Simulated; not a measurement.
**Ru²⁺ in [Ar] 3d10 4s2 4p5 4d6 5p1: an all-electron calculation**

Aim: the levels, the sizes of the orbitals and the parts of the energy of the ruthenium ion Ru2+.

The numbers are computed with a radial shooting solver on a logarithmic mesh, Libxc functionals (scalar-relativistic Kohn-Sham, r2SCAN, spin-polarised, spherical densities, finite nucleus; open shells are filled with parallel spins first), except any that are marked as measured or tabulated.

### Step 1. The atom as given

| Property | Result |
| --- | --- |
| element | ruthenium (Z = 44) |
| charge | +2 |
| electrons | 42 |
| configuration | [Ar] 3d10 4s2 4p5 4d6 5p1 |
| nuclear rms radius | 4.4809 fm |

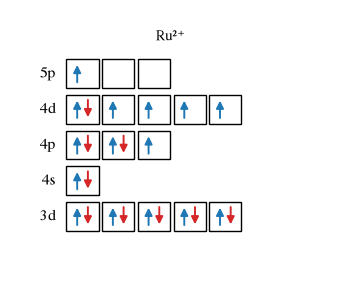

Outer shells as boxes.

In the logs a row gives level, spin channel, occupation and eigenvalue; Etot, Ekin, Encl (electron-nucleus), Eh (Hartree) and Exc are energies, all in hartree; err is the last residual, it the number of iterations.

### Step 2. Self-consistent calculation

Input:

```text
Z 44
configuration [Ar] 3d10 4s2 4p5 4d6 5p1
relativity scalar-relativistic
functional r2scan,r2scan
spin polarised
nucleus finite rms 4.4809 fm
c 137.035999084
```

Run with:

```
$ python run_ks.py task.json out
```

The same process makes all the runs of this session.

Output:

```text
1s      1   1.0000        -808.97174373
2s      1   1.0000        -117.72181373
2p      1   3.0000        -105.44864985
3s      1   1.0000         -21.81383890
3p      1   3.0000         -17.74653160
3d      1   5.0000         -11.22299753
4s      1   1.0000          -3.97610581
4p      1   3.0000          -2.82837862
4d      1   5.0000          -1.16984358
5p      1   1.0000          -0.58514478
1s      2   1.0000        -808.95982035
2s      2   1.0000        -117.68297093
2p      2   3.0000        -105.41297156
3s      2   1.0000         -21.79537477
3p      2   3.0000         -17.72168219
3d      2   5.0000         -11.18238775
4s      2   1.0000          -3.76470418
4p      2   2.0000          -2.61299625
4d      2   1.0000          -0.96513715
5p      2   0.0000          -0.48598199
Etot -4528.541957756786
Ekin 4683.119805573024
Encl -10882.030680957047
Eh 1803.4203248073027
Exc -133.05140718006592
err 1.7630823731498306e-06
it 12
```

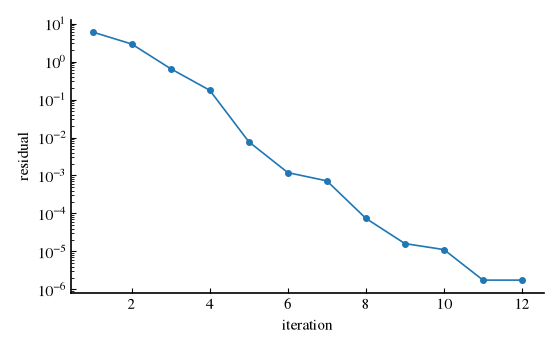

Residual of the self-consistent cycle.

### Step 3. Shells

Radial moments (bohr):

| level | occupation | energy (eV) | <r> | outermost maximum (interpolated) | 90 % within | nodes |
| --- | --- | --- | --- | --- | --- | --- |
| 1s up | 1 | -22013 | 0.03344 | 0.0217 | 0.0599 | 0 |
| 1s down | 1 | -22013 | 0.03344 | 0.0217 | 0.0599 | 0 |
| 2s up | 1 | -3203.4 | 0.1456 | 0.123 | 0.225 | 1 |
| 2s down | 1 | -3202.3 | 0.1456 | 0.123 | 0.225 | 1 |
| 2p up | 3 | -2869.4 | 0.1270 | 0.0983 | 0.207 | 0 |
| 2p down | 3 | -2868.4 | 0.1270 | 0.0983 | 0.207 | 0 |
| 3s up | 1 | -593.58 | 0.4016 | 0.361 | 0.592 | 2 |
| 3s down | 1 | -593.08 | 0.4017 | 0.361 | 0.592 | 2 |
| 3p up | 3 | -482.91 | 0.4022 | 0.354 | 0.606 | 1 |
| 3p down | 3 | -482.23 | 0.4023 | 0.355 | 0.606 | 1 |
| 3d up | 5 | -305.39 | 0.3840 | 0.302 | 0.610 | 0 |
| 3d down | 5 | -304.29 | 0.3838 | 0.302 | 0.610 | 0 |
| 4s up | 1 | -108.20 | 1.012 | 0.915 | 1.47 | 3 |
| 4s down | 1 | -102.44 | 1.009 | 0.909 | 1.46 | 3 |
| 4p up | 3 | -76.964 | 1.107 | 0.978 | 1.63 | 2 |
| 4p down | 2 | -71.103 | 1.106 | 0.974 | 1.63 | 2 |
| 4d up | 5 | -31.833 | 1.422 | 1.16 | 2.20 | 1 |
| 4d down | 1 | -26.263 | 1.460 | 1.16 | 2.29 | 1 |
| 5p up | 1 | -15.923 | 3.101 | 2.76 | 4.49 | 3 |
| 5p down | 0 | -13.224 | 3.285 | 2.88 | 4.78 | 3 |

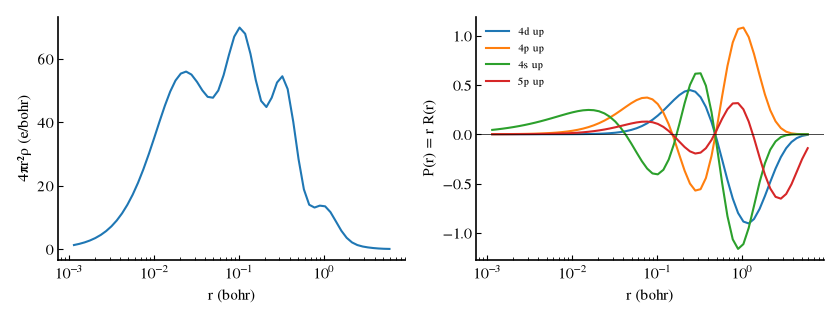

Left: shells in the radial density. Right: radial functions of the outer levels.

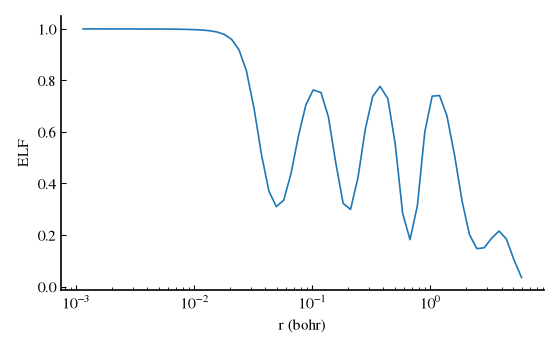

Electron localisation function against radius.

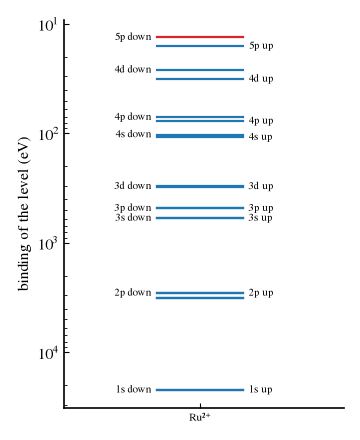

Level scheme on a logarithmic scale; filled levels blue, empty ones red.

Slater integrals of the outer shells (eV):

| integral | shells | value |
| --- | --- | --- |
| F0 | 5p, 5p | 7.894 |
| F2 | 5p, 5p | 4.297 |
| F0 | 5p, 4d | 9.721 |
| F2 | 5p, 4d | 2.989 |
| G1 | 5p, 4d | 1.197 |
| G3 | 5p, 4d | 1.032 |
| F0 | 5p, 4p | 10.002 |
| F2 | 5p, 4p | 2.341 |
| G0 | 5p, 4p | 0.472 |
| G2 | 5p, 4p | 0.611 |

X-ray form factor f at sin θ/λ (1/Å): 0.05: 41.32, 0.15: 37.20, 0.25: 32.18, 0.4: 25.83, 0.6: 20.43, 1: 13.96, 1.5: 8.51.

### Step 4. What came out

```
                        quantity                   value
                    total energy     -4528.54196 hartree
exchange-correlation share of it                  2.94 %
                            −T/E                  1.0341
          highest occupied level       5p up, -15.923 eV
    most extended occupied level  5p up, <r> = 3.10 bohr
 radius at density 0.001 e/bohr³               4.12 bohr
    maxima of the radial density                       4
```

**Reading.** The radial density shows 4 maxima for 5 occupied principal shells; where shells overlap, one shows as a shoulder or not at all. Relativity lifts −T/E to 1.034. This is not the tabulated ground configuration, so its levels and sizes aren't those of the ground state, and no measured value stands beside it.

Cost: the run behind this took 0.25 s of wall time on one thread (processor not recorded).
